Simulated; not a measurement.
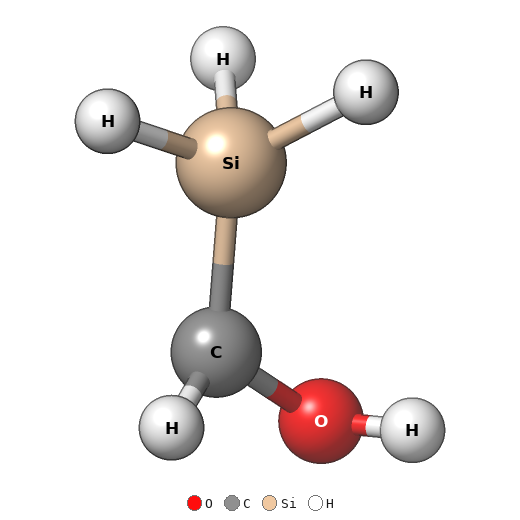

State: charge −1, singlet. Computed geometry: PBE0-D4/def2-TZVPD optimisation. No frequency run is at hand to confirm it as a minimum. Level of theory: RKS B3LYP-D4/def2-TZVPPD.

**Give the dispersion correction at this level.**

−23.7 kJ/mol.

Cost: the B3LYP-D4/def2-TZVPPD run behind this (8 atoms in its input) took 7 s on 2 threads of Intel Xeon Platinum 8175M. The host was shared, and the program was a development build.
